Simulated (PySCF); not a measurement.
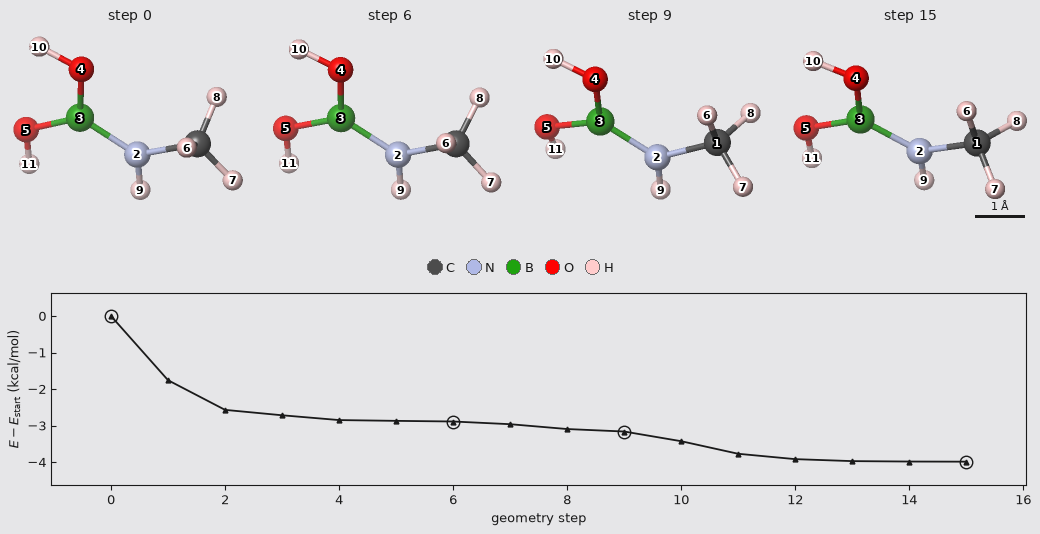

Frames of a relaxation of CH₆BNO₂, marked on the history of the run. A ball-and-stick model, seen from a free direction.

The start comes from GFN2-xTB. Its atoms were then displaced at random by about 0.01 Å.

All numbers below come from PBE0-D3(BJ)/def2-SVP geometry optimisation, gas phase in PySCF 2.14.0, density-fitted response routines. 

Q: What happens along the run?

A: Over 15 geometry steps the energy falls by 3.99 kcal/mol. H6 moves most after the best rigid fit: 0.80 Å. Largest moves by element: H 0.80 Å, O 0.29 Å, N 0.11 Å, C 0.07 Å, B 0.05 Å. Some distances before and after: C1–N2 1.484 → 1.439 Å, C1–H6 1.067 → 1.098 Å, O4–H10 0.992 → 0.961 Å, C1–H8 1.077 → 1.105 Å. Among the angles between lasting bonds that change: N2–C1–H7 108.6° → 112.4°, O4–B3–O5 121.0° → 117.7°, H6–C1–H8 110.5° → 107.5°. Among other motions, groups turn about C1–N2 by about 55°. From step 0 to 6: H atoms move most (0.09 Å), energy −2.89 kcal/mol. From step 6 to 9: H6 moves most (0.61 Å), energy −0.27 kcal/mol. From step 9 to 15: H9 moves most (0.27 Å), energy −0.83 kcal/mol.

| step | E − E(0), kcal/mol |
| --- | --- |
| 0 | 0.00 |
| 1 | -1.76 |
| 2 | -2.57 |
| 3 | -2.72 |
| 4 | -2.85 |
| 5 | -2.87 |
| 6 | -2.89 |
| 7 | -2.96 |
| 8 | -3.09 |
| 9 | -3.16 |
| 10 | -3.43 |
| 11 | -3.77 |
| 12 | -3.92 |
| 13 | -3.97 |
| 14 | -3.98 |
| 15 | -3.99 |

Timing: the PBE0-D3(BJ)/def2-SVP geometry optimisation behind this (11 atoms in its input) took 44 s of wall time on one thread of Arm Neoverse V1, with a peak memory of 0.41 GiB. The host was shared, so the time is rough.
